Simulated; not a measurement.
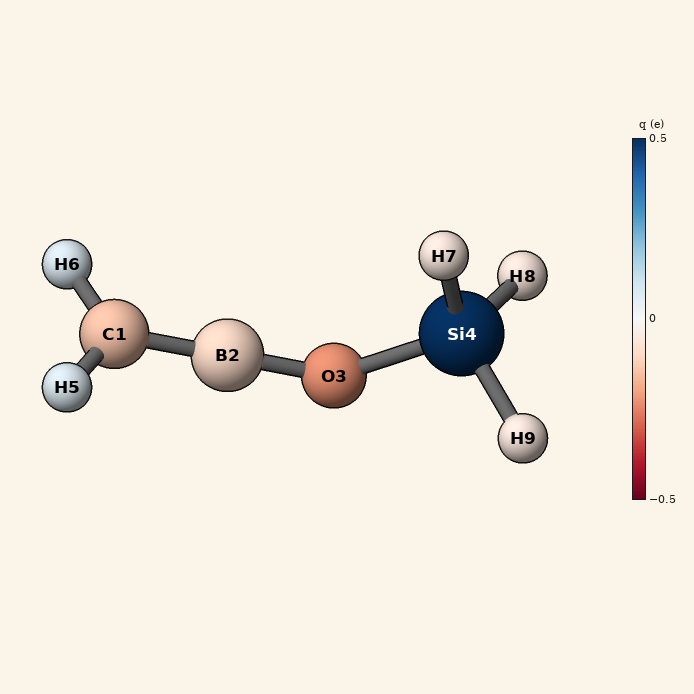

Atoms are coloured by their Mulliken charges. The computed structure is the end point of a PBE-D4/def2-SVP optimisation. No frequency run is at hand to confirm it as a minimum. Level of theory: RKS PBE-D4/def2-SVP.

**Which atom carries the highest charge (most positive or least negative)?**

Si4 (0.49 e).

**And the lowest?**

O3 (−0.22 e).

List the Mulliken charges.

```
atom  value (e)
  C1      −0.14
  B2      −0.09
  O3      −0.22
 Si4       0.49
  H5       0.06
  H6       0.06
  H7      −0.05
  H8      −0.05
  H9      −0.05
```

Mulliken values depend strongly on the basis set and can even reverse the polarity of a bond.

Time and hardware: the run behind this (9 atoms in its input) took 18 s of wall time on 2 threads of Arm Neoverse V1. The host was shared, and the program was a development build.
